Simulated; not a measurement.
# Al(111) + 1 layer Ti(0001) / 5.0 Å vacuum / Al(111) under bias

Aim: the current through Al(111) + 1 layer Ti(0001) / 5.0 Å vacuum / Al(111) against voltage, with the density solved under bias.

Main program and level: unnamed code; plane-wave DFT, PBE, PAW files; density and current solved under bias between two reservoirs (Landauer), atoms on ideal sites.

### Step 1. Set-up

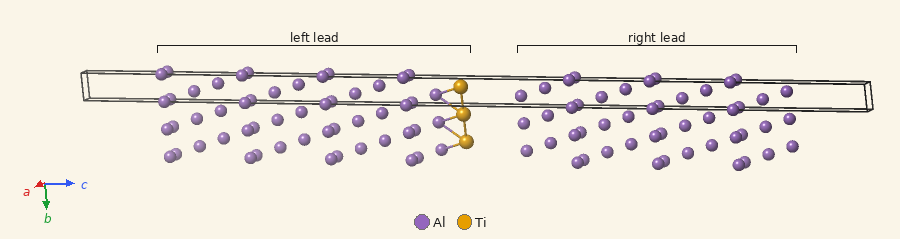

The starting structure, seen from the side, with the c axis across the page (aluminium purple, titanium orange). 1×3×1 cells are drawn. Some periodic images of atoms are drawn too.

The cell holds 23 atoms: 22 Al and 1 Ti. Its edges and angles: a = 2.862 Å, b = 2.862 Å, c = 68.155 Å, α = 90.0°, β = 90.0°, γ = 120.0°. It derives from Al and Ti. Regions: left lead, 12 atoms (11 Al and 1 Ti); right lead, 11 atoms (11 Al). Vacuum lies along c.

### Step 2. Current against voltage

The density is solved on a 8×8 mesh with one point along the slab's normal, since vacuum closes the cell; the transmission takes a finer 18×18 mesh, because tunnelling weighs small parts of the zone. The current is taken at 300 K, and the energy step of 0.036 eV resolves that Fermi function; the density is filled with the wider smearing of 0.1 eV, which the coarser mesh needs. The outer part of each lead acts as a reservoir. Both signs of the bias are run because the two electrodes differ.

input.yaml

```yaml
crystal:
  lattice:
    - [2.862347037, 0.0, 0.0]
    - [-1.4311735185, 2.4788652485, 0.0]
    - [0.0, 0.0, 68.15482737]
  atoms:
    - { symbol: Al, position: [0.0, 0.0, 0.1027073249] }
    - { symbol: Al, position: [0.3333333333, 0.6666666667, 0.1369983159] }
    - { symbol: Al, position: [0.6666666667, 0.3333333333, 0.1712893068] }
    - { symbol: Al, position: [0.0, 0.0, 0.2055802978] }
    - { symbol: Al, position: [0.3333333333, 0.6666666667, 0.2398712888] }
    - { symbol: Al, position: [0.6666666667, 0.3333333333, 0.2741622797] }
    - { symbol: Al, position: [0.0, 0.0, 0.3084532707] }
    - { symbol: Al, position: [0.3333333333, 0.6666666667, 0.3427442616] }
    - { symbol: Al, position: [0.6666666667, 0.3333333333, 0.3770352526] }
    - { symbol: Al, position: [0.0, 0.0, 0.4113262436] }
    - { symbol: Al, position: [0.3333333333, 0.6666666667, 0.4456172345] }
    - { symbol: Ti, position: [0.6666666667, 0.3333333333, 0.4810203905] }
    - { symbol: Al, position: [0.3333333333, 0.6666666667, 0.5543827655] }
    - { symbol: Al, position: [0.6666666667, 0.3333333333, 0.5886737564] }
    - { symbol: Al, position: [0.0, 0.0, 0.6229647474] }
    - { symbol: Al, position: [0.3333333333, 0.6666666667, 0.6572557384] }
    - { symbol: Al, position: [0.6666666667, 0.3333333333, 0.6915467293] }
    - { symbol: Al, position: [0.0, 0.0, 0.7258377203] }
    - { symbol: Al, position: [0.3333333333, 0.6666666667, 0.7601287112] }
    - { symbol: Al, position: [0.6666666667, 0.3333333333, 0.7944197022] }
    - { symbol: Al, position: [0.0, 0.0, 0.8287106932] }
    - { symbol: Al, position: [0.3333333333, 0.6666666667, 0.8630016841] }
    - { symbol: Al, position: [0.6666666667, 0.3333333333, 0.8972926751] }
kpoints:
  mp_grid: { grid: [8, 8, 1] }
hamiltonian:
  xc: pbe
scf:
  occupations: { method: fermi_dirac, width: 0.1 }
  max_iter: 80
output:
  current_voltage:
    leads: [[4, 5], [16, 17]]
    bias: [0.5, -0.5, 1.0, -1.0]
    kmesh: [18, 18]
    de: 0.036
    electrode_ends: [11, 12]
  write_potential: true
  write_density: true
  volumetric_format: npy
  elf: true
```

Command:

```bash
> dft run input.yaml --threads 4 --pin off --max-ram 15360MiB --backend cpu --events-out ev --progress --plain --runs-dir out
```

Numbers of over 12 decimals in the logs are rounded to 6 here.

Output:

```text
Engine: dft, aarch64-unknown-linux-gnu
Pseudopotentials: kind: paw
Pseudopotential: Al, paw, valence charge 3, recommended cutoff 420 eV (normal), Al.paw
Pseudopotential: Ti, paw, valence charge 12, recommended cutoff 420 eV (normal), Ti.paw
Functional definition: PBE
  parameter kappa = 0.804
  parameter beta = 0.066725
  exchange = pbe_x(kappa = kappa, mu = beta*pi^2/3)
  correlation = pbe_c(beta = beta)
Crystal: 23 atoms, lattice volume = 483.584 Å³
Basis set: ecut = 420 eV, 9491 PW (Γ)
Bands: 62, of which v1, the nominal top of the filled ones, is band 39 counted from 1 (38 counted from 0)
Symmetry: 6 space group operations
Space group: P3m1 (ITA 156), of the structure as read, at distance tolerance 7.8e-5 Å
k-points: 10 of 64 (time reversal used)
Non-local potential: Al, projectors of the file, l = 0: 2, l = 1: 2, l = 2: 1
Non-local potential: Ti, projectors of the file, l = 0: 3, l = 1: 2, l = 2: 3, l = 3: 1
PAW form: soft (Blöchl's): semilocal exchange-correlation on the pseudo side does not see the compensation charge
PAW one-centre angular grid: Al, 110 points (default); XC on 64 Gauss nodes
PAW one-centre angular grid: Ti, 590 points (default); XC on 64 Gauss nodes
Initial density: superposition of atomic densities (neutral atoms: chi_scale 0, normalization atom), corrected by the library's trained network
Initial wavefunctions: pseudopotential atomic-orbital guess
Functional: x = pbe(κ = 0.804, μ = 0.219515), c = pbe(β = 0.066725)
SCF iter   1: F=—  HF=-14323.037543 eV  |F-HF|=—  |Δ(HF+E_count)|=         —  Δρ=5.02e-3  dr2=1.53e1  ethr=1.77e-3  ⟨swp⟩=11.9  Hψ=3969  notcnv=0  defer=19
preconditioner: auto → LDOS  [metal: Δε(μ)=0.048 eV  Ē_g=6.535 eV  σ=0.100 eV  W_gap=0.12  n_scr=42 (ndim 8)  ℏωp=14.1 eV  f_vac=0.143  D(μ)=11.76/eV (n_scr^D=44)  β→1.0]
SCF iter   2: F=—  HF=-14322.990830 eV  |F-HF|=—  |Δ(HF+E_count)|=   4.67e-2  Δρ=1.21e-3  dr2=1.31e-2  ethr=1.77e-3  ⟨swp⟩=1.6  Hψ=736  notcnv=0  defer=32
SCF iter   3: F=—  HF=-14322.991722 eV  |F-HF|=—  |Δ(HF+E_count)|=   8.92e-4  Δρ=6.44e-4  dr2=4.63e-3  ethr=1.67e-5  ⟨swp⟩=2.1  Hψ=994  notcnv=0  defer=39
SCF iter   4: F=—  HF=-14322.991184 eV  |F-HF|=—  |Δ(HF+E_count)|=   5.38e-4  Δρ=1.62e-4  dr2=2.77e-4  ethr=5.93e-6  ⟨swp⟩=2.0  Hψ=950  notcnv=0  defer=39
SCF iter   5: F=—  HF=-14322.991242 eV  |F-HF|=—  |Δ(HF+E_count)|=   5.83e-5  Δρ=6.31e-5  dr2=9.71e-5  ethr=3.55e-7  ⟨swp⟩=2.1  Hψ=979  notcnv=0  defer=39
SCF iter   6: F=—  HF=-14322.991262 eV  |F-HF|=—  |Δ(HF+E_count)|=   1.92e-5  Δρ=2.83e-5  dr2=8.41e-6  ethr=1.25e-7  ⟨swp⟩=2.1  Hψ=920  notcnv=0  defer=39
SCF iter   7: F=—  HF=-14322.991261 eV  |F-HF|=—  |Δ(HF+E_count)|=   8.53e-8  Δρ=8.48e-6  dr2=5.51e-7  ethr=1.08e-8  ⟨swp⟩=2.2  Hψ=1008  notcnv=0  defer=39
SCF iter   8: F=-14322.991262 eV  HF=-14322.991262 eV  |F-HF|=6.91e-10  |Δ(HF+E_count)|=   9.21e-8  Δρ=1.96e-6  dr2=2.93e-8  ethr=1.28e-10  ⟨swp⟩=32.2  Hψ=3412  notcnv=0
SCF 1 converged in 8 iterations: F = -14322.991262 eV  dr2 = 2.93e-8
  greatest PAW one-centre occupation: 0.999 electrons in one spin orbital (limit 2), on the Ti atom at site 11 (counted from 0), in its partial waves of l = 0
bias +0 V, iteration  1: dr2 1.93e-1 eV, mean Fermi level 5.5711 eV
bias +0 V, iteration  2: dr2 3.92e-3 eV, mean Fermi level 5.5703 eV
bias +0 V, iteration  3: dr2 2.80e-5 eV, mean Fermi level 5.5706 eV
bias +0 V, iteration  4: dr2 5.16e-6 eV, mean Fermi level 5.5705 eV
bias +0 V, iteration  5: dr2 6.48e-7 eV, mean Fermi level 5.5704 eV
bias +0 V, iteration  6: dr2 4.06e-8 eV, mean Fermi level 5.5704 eV
bias +0.5 V, iteration  1: dr2 1.39e2 eV, mean Fermi level 5.5424 eV
bias +0.5 V, iteration  2: dr2 1.16e0 eV, mean Fermi level 5.5704 eV
bias +0.5 V, iteration  3: dr2 9.94e-2 eV, mean Fermi level 5.5652 eV
bias +0.5 V, iteration  4: dr2 2.73e-3 eV, mean Fermi level 5.5680 eV
bias +0.5 V, iteration  5: dr2 9.33e-5 eV, mean Fermi level 5.5682 eV
bias +0.5 V, iteration  6: dr2 1.23e-4 eV, mean Fermi level 5.5682 eV
bias +0.5 V, iteration  7: dr2 2.86e-5 eV, mean Fermi level 5.5684 eV
bias +0.5 V, iteration  8: dr2 3.88e-6 eV, mean Fermi level 5.5684 eV
bias +0.5 V, iteration  9: dr2 6.90e-8 eV, mean Fermi level 5.5684 eV
bias -0.5 V, iteration  1: dr2 4.44e-1 eV, mean Fermi level 5.5757 eV
bias -0.5 V, iteration  2: dr2 1.40e-2 eV, mean Fermi level 5.5760 eV
bias -0.5 V, iteration  3: dr2 5.15e-4 eV, mean Fermi level 5.5759 eV
bias -0.5 V, iteration  4: dr2 2.56e-4 eV, mean Fermi level 5.5758 eV
bias -0.5 V, iteration  5: dr2 2.00e-5 eV, mean Fermi level 5.5761 eV
bias -0.5 V, iteration  6: dr2 1.71e-6 eV, mean Fermi level 5.5762 eV
bias -0.5 V, iteration  7: dr2 7.83e-8 eV, mean Fermi level 5.5762 eV
bias +1 V, iteration  1: dr2 4.00e-1 eV, mean Fermi level 5.5579 eV
bias +1 V, iteration  2: dr2 1.63e-2 eV, mean Fermi level 5.5634 eV
bias +1 V, iteration  3: dr2 4.17e-3 eV, mean Fermi level 5.5654 eV
bias +1 V, iteration  4: dr2 4.96e-3 eV, mean Fermi level 5.5649 eV
bias +1 V, iteration  5: dr2 9.25e-4 eV, mean Fermi level 5.5657 eV
bias +1 V, iteration  6: dr2 2.01e-5 eV, mean Fermi level 5.5663 eV
bias +1 V, iteration  7: dr2 2.30e-6 eV, mean Fermi level 5.5663 eV
bias +1 V, iteration  8: dr2 3.87e-7 eV, mean Fermi level 5.5663 eV
bias +1 V, iteration  9: dr2 1.71e-7 eV, mean Fermi level 5.5663 eV
bias +1 V, iteration 10: dr2 1.17e-8 eV, mean Fermi level 5.5663 eV
bias -1 V, iteration  1: dr2 1.98e0 eV, mean Fermi level 5.5876 eV
bias -1 V, iteration  2: dr2 2.32e-1 eV, mean Fermi level 5.5868 eV
bias -1 V, iteration  3: dr2 3.94e-3 eV, mean Fermi level 5.5868 eV
bias -1 V, iteration  4: dr2 1.01e-3 eV, mean Fermi level 5.5872 eV
bias -1 V, iteration  5: dr2 1.07e-3 eV, mean Fermi level 5.5867 eV
bias -1 V, iteration  6: dr2 2.06e-5 eV, mean Fermi level 5.5872 eV
bias -1 V, iteration  7: dr2 1.99e-6 eV, mean Fermi level 5.5873 eV
bias -1 V, iteration  8: dr2 1.18e-7 eV, mean Fermi level 5.5873 eV
bias -1 V, iteration  9: dr2 2.12e-8 eV, mean Fermi level 5.5873 eV
transmission: 126 of 1184 steps passed
transmission: 238 of 1184 steps passed
[...]
transmission: 1184 of 1184 steps passed
WARN: The output density's exchange-correlation potential varies sharply where the density is thin. Do not read a vacuum level from v_tot or v_xc, or from such a field of the output density. On a cell that repeats whose density bears no net charge and no dipole along the vacuum's axis use v_es (v_loc + v_h of the components); under efield.dipole_correction with no amplitude use v_es + v_field, which holds any externa [...]
SCF converged after 8 iterations
Free energy (F): -14322.991262 eV
Harris-Foulkes:  -14322.991262 eV  (|F-HF|=6.91e-10)
Internal energy: -14322.595749 eV  (E = F + TS)
E sigma→0 (E₀):  -14322.793505 eV
Entropy (-TS):   -0.395512 eV (-17.196 meV/atom)
Fermi energy:    5.564495 eV
--- Per-component energies (eV) ---
  E_band       = -165.183267
  E_kinetic    = 764.743585
  E_local      = -40083.939561  (includes V_loc(G=0)·N_el)
  E_nonlocal   = 236.525206
  E_hartree    = 19960.528997
  E_xc         = -966.246251
  E_vxc        = -751.847039  (∫ρ·V_xc dr)
  E_paw        = -11329.002684  (= ΣΔE_a)
  E_vpaw       = -251.701846  (= ΣTr[D̂ρ^β])
  E_aug_tail   = 0.000071  (compensation charges beyond the density's cutoff)
  E_ewald      = 17094.794888
  E_smearing   = -0.395512  (= −TS)
  E_closure    = 0.000000  (closes the sum)
  Σ components = -14322.991262   (vs F -14322.991262, Δ=0.00e0)
--- Band table (eV; the first three rows and the last of 10) ---
  k-point 0: bands = [... 35 lower, 5.6265, 6.4740, 6.5582, 6.5582, 6.6779, 7.7431, 7.9209, 8.0511, ... 19 higher]
  k-point 1: bands = [... 35 lower, 5.8283, 6.2498, 6.7391, 6.8707, 6.9509, 7.7649, 7.9585, 8.1245, ... 19 higher]
  k-point 2: bands = [... 35 lower, 6.3328, 6.5259, 7.1516, 7.3571, 7.6010, 7.6749, 7.7697, 7.7856, ... 19 higher]
  k-point 9: bands = [... 35 lower, 4.4637, 4.4781, 4.5127, 4.5282, 4.6646, 4.7468, 4.8793, 4.9432, ... 19 higher]
--- Current–voltage curve ---
  leads      : [4, 5] from 7.00 to 30.37 and [16, 17] from 37.78 to 61.15 Å, reservoirs outside 21.87 and 46.28
  electrodes : end at 32.78 and 37.78 Å
  density    : 102 bands, filled at a thermal energy of 1.000e-1 eV; current at 300 K
  bias (V)   current (A)   every other point   every other energy   edges, levels   drop (V)   electrons moved   misfit (meV)   iterations
        +0      0.0000e0            0.0000e0             0.0000e0        0.0000e0     +0.000            0.00e0           12.6   6
      +0.5     7.7160e-6           6.9951e-6            7.7324e-6       3.6962e-9     +0.433           8.29e-4           17.2   9
      -0.5    -6.2503e-6          -6.5404e-6           -6.2180e-6      9.2680e-11     -0.467          -1.40e-3           14.9   7
        +1     1.1965e-5           1.0950e-5            1.1936e-5       2.6684e-8     +0.890           6.98e-3           19.0   10
        -1    -8.5622e-6          -9.3984e-6           -8.5709e-6      5.5232e-11     -0.945          -8.63e-3           14.4   9
  At 0 V the conductance is 1.8973e-5 S, 2.6741e14 S/m².
```

It took 4.7 min on 4 threads of Arm Neoverse V1, shared host; peak memory 1.6 GiB.

This step gave:

```yaml
free_energy: -14322.9913 eV
energy_at_zero_smearing: -14322.7935 eV
fermi_energy: 5.564 eV
conductance_at_0_v: 2.67e14 S/m²
conductance_at_0_v_per_cell: 0.2449 G₀
current_at_0p5_v: 7.72e-6 A
voltage_drop_at_0p5_v: 0.4333 V
current_at_minus_0p5_v: -6.25e-6 A
voltage_drop_at_minus_0p5_v: -0.4669 V
current_at_1_v: 1.20e-5 A
voltage_drop_at_1_v: 0.8903 V
current_at_minus_1_v: -8.56e-6 A
voltage_drop_at_minus_1_v: -0.9450 V
cell_area: 7.095 Å²
i_v_at_the_lowest_positive_bias_per_cell: 0.1992 G₀
```

Cell area 7.095 Å². Current through one cell, I against bias:

| bias (V) | current through one cell, I (μA) |
| --- | --- |
| -1.000 | -8.56 |
| -0.500 | -6.25 |
| 0.000 | 0 |
| 0.500 | 7.72 |
| 1.000 | 12.0 |

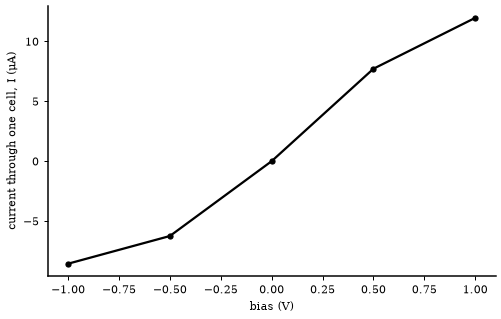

Current through one cell, I against bias.

Curves for up to five of the biases; the window between the two Fermi levels is ±V/2. The transmission per spin, zone mean by energy, zero at the mean Fermi level; read off at these points:

| energy (eV) | 0 V | 0.5 V | -0.5 V | 1 V | -1 V |
| --- | --- | --- | --- | --- | --- |
| -0.750 | - | - | - | 0.0917 | 0.0501 |
| -0.500 | - | 0.0560 | 0.0721 | 0.0621 | 0.165 |
| -0.250 | 0.105 | 0.0891 | 0.205 | 0.0719 | 0.208 |
| -0.108 | 0.228 | 0.148 | 0.237 | 0.0916 | 0.145 |
| 0.000 | 0.253 | 0.256 | 0.157 | 0.140 | 0.110 |
| 0.108 | 0.197 | 0.274 | 0.109 | 0.214 | 0.0540 |
| 0.216 | 0.123 | 0.197 | 0.0835 | 0.291 | 0.0413 |
| 0.250 | 0.112 | 0.190 | 0.0693 | 0.288 | 0.0382 |
| 0.500 | - | 0.136 | 0.0419 | 0.182 | 0.0361 |
| 0.750 | - | - | - | 0.0984 | 0.0380 |

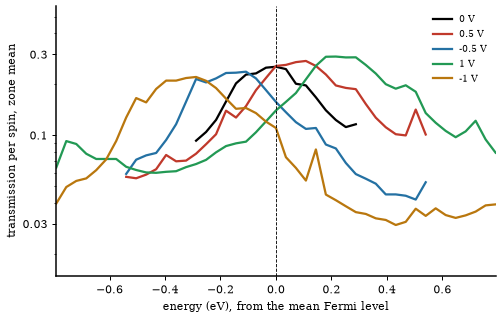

Transmission per spin, zone mean against energy.

Open channels of the leads at 0 V, zone mean against energy, zero at the Fermi level:

```
energy (eV)  channels left  channels right
     -0.288           1.28            1.24
     -0.252           1.28            1.28
     -0.216           1.28            1.28
     -0.180           1.28            1.32
     -0.144           1.35            1.35
     -0.108           1.35            1.32
     -0.072           1.32            1.32
     -0.036           1.32            1.30
      0.000           1.34            1.34
      0.036           1.37            1.37
      0.072           1.37            1.37
      0.108           1.37            1.37
      0.144           1.37            1.37
      0.180           1.30            1.30
      0.216           1.34            1.37
      0.252           1.37            1.37
      0.288           1.41            1.43
```

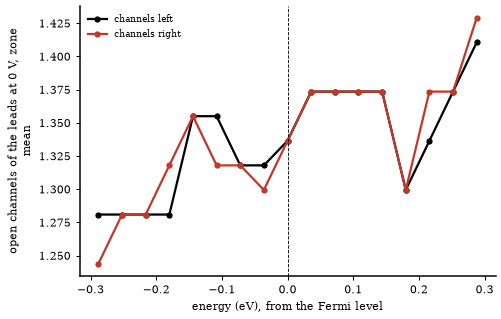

Open channels of the leads at 0 V, zone mean, plotted against energy.

The Hartree potential energy less that at 0 V, planar mean (0.5 V) oscillates, so the rows of the table below give means over windows of 10 Å about each position, cut where the curve ends. Its maxima inside the range that stand out by 2 % of the span (Å: eV): 6.4: 0.250, 33.2: 0.193, 36.9: -0.216, 42.5: -0.204. Its minima: 32.3: 0.148, 35.4: -0.238, 37.7: -0.226, 61.5: -0.250.

The Hartree potential energy less that at 0 V, planar mean by z; means over each step:

| z (Å) | 0.5 V (eV) | -0.5 V (eV) | 1 V (eV) | -1 V (eV) |
| --- | --- | --- | --- | --- |
| 0 | 0.115 | -0.131 | 0.227 | -0.248 |
| 10 | 0.246 | -0.242 | 0.491 | -0.480 |
| 20 | 0.229 | -0.229 | 0.456 | -0.459 |
| 30 | 0.167 | -0.186 | 0.359 | -0.406 |
| 40 | -0.214 | 0.221 | -0.429 | 0.437 |
| 50 | -0.225 | 0.242 | -0.462 | 0.495 |
| 60 | -0.235 | 0.240 | -0.476 | 0.490 |

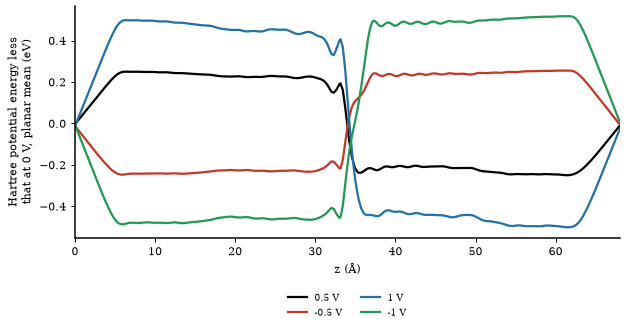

Hartree potential energy less that at 0 V, planar mean against z.

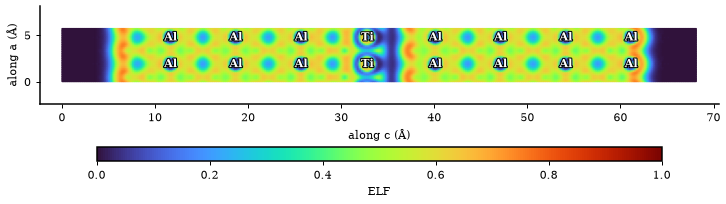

ELF in the ca plane at fractional y = 0.333, with atoms of Al and Ti within 0.2 Å of it. It is the smooth field of the valence electrons, not physical close to the nuclei.

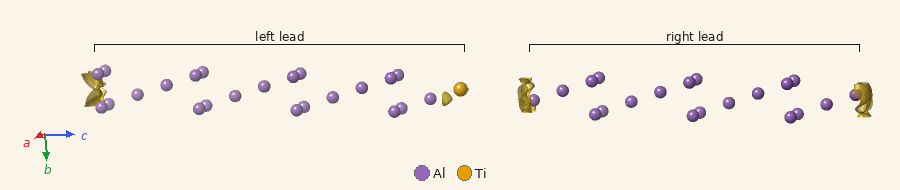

Surface of ELF = 0.7.

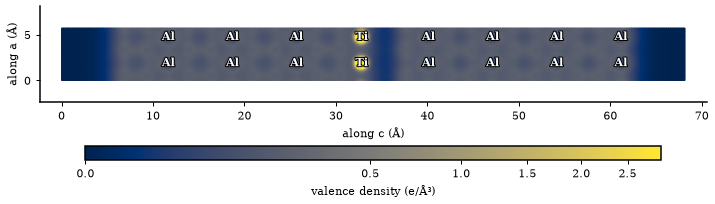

Valence density in the ca plane at fractional y = 0.333, with atoms of Al and Ti within 0.2 Å of it. It is the smooth field of the valence electrons, not physical close to the nuclei. The colour scale is stretched toward low values.

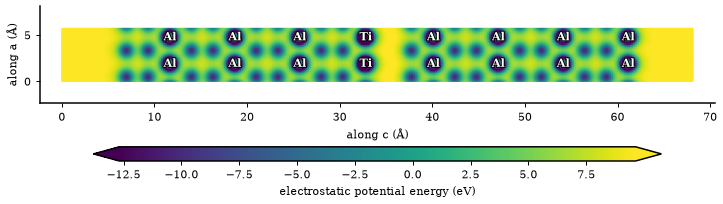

Electrostatic potential energy in the ca plane at fractional y = 0.333, with atoms of Al and Ti within 0.2 Å of it. With pseudopotentials it is smooth inside the atoms' cores, unlike the true potential.

The biased cycles converged, and the potential of a lead differs from one period to the next by at most 19 meV, within some hundredths of an eV as wanted.

By hand: at 1 V the transmission averages 0.155 per spin between −V/2 and V/2, so I ≈ G0 T V = 7.748×10⁻⁵ S × 0.155 × 1 V = 1.2e-5 A, against 1.2e-5 A from the program's sum.

### Step 3. Slope of the curve

This step: plane-wave DFT, PBE, PAW files; density and current solved under bias between two reservoirs (Landauer), differences of the sweep.

The dI/dV by differences by bias:

```
bias (V)  dI/dV by differences (G0 a cell)
  -0.750                            0.0597
  -0.250                             0.161
   0.250                             0.199
   0.750                             0.110
```

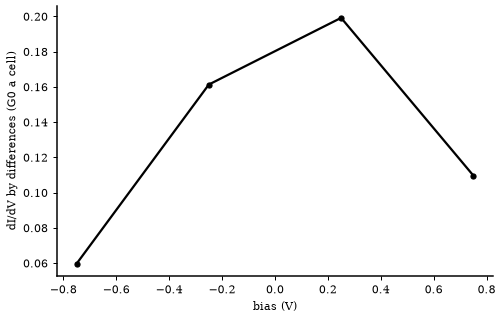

dI/dV by differences, plotted against bias.

Rectification, by row:

```csv
|V| (V),I(+V) / |I(-V)|
0.5,1.234
1,1.397
```

### Step 4. The same junction, with changed settings

The same run once more with an input made wrong on purpose.

This step: plane-wave DFT, PBE, PAW files; density and current solved under bias between two reservoirs (Landauer), atoms on ideal sites; changed: kpoints.mp_grid.grid = [8, 7, 2].

input.yaml, as its differences from that of step 2:

```diff
@@ -30,3 +30,3 @@
 kpoints:
-  mp_grid: { grid: [8, 8, 1] }
+  mp_grid: { grid: [8, 7, 2] }
 hamiltonian:
@@ -46,2 +46 @@
   volumetric_format: npy
-  elf: true
```

Output:

```text
Error: inconsistent input (output.current_voltage, kpoints.mp_grid): the cell ends in vacuum along the current: give the mesh one point along the third vector, the same at each shift
```

It took 0.6 s on 4 threads; peak memory 0.074 GiB.

The program refused the input before any cycle.

The program's message: “Error: inconsistent input (output.current_voltage, kpoints.mp_grid): the cell ends in vacuum along the current: give the mesh one point along the third vector, the same at each shift”

The change that led to it: kpoints.mp_grid.grid = [8, 7, 2].

### Step 5. Summary of results

```
conductance at 0 V        : 2.7e14 S/m²
current density at -1 V   : -1.21e14 A/m²
current density at -0.5 V : -8.81e13 A/m²
current density at 0.5 V  : 1.09e14 A/m²
current density at 1 V    : 1.69e14 A/m²
voltage drop at 1 V       : 0.890 V
```

In words: The junction passes 1.7e14 A/m² at 1 V and has a conductance of 2.7e14 S/m² at 0 V. With 0.24 G0 per surface cell the junction lies between tunnelling and contact. 89.0 % of the bias falls between the cuts in the two leads at 1 V, the rest at the reservoirs. From 0.5 to 1 V in size, I/V changes by a factor of 0.78 on the positive branch (sublinear) and 0.68 on the negative one (sublinear). At ±1 V the current is 1.4 times larger when the lower lead has the higher Fermi level, and the half mesh gives the same sense (1.2). On every other k-point the current differs by up to 9.8 % (at -1 V), a sign, though no proof, that the mesh serves. Ti(0001) is compressed by 3.0 % in plane to fit Al(111).

[Logs are printed without paths, hosts, clocks, repeated set-up lines and the standing remarks that a program may print on its own settings, such as how far it seeks lower states.]

[Hosts, paths, dates, database ids (printed as entryN), source tags and the programs' standing remarks are cut or masked in the printed files.]
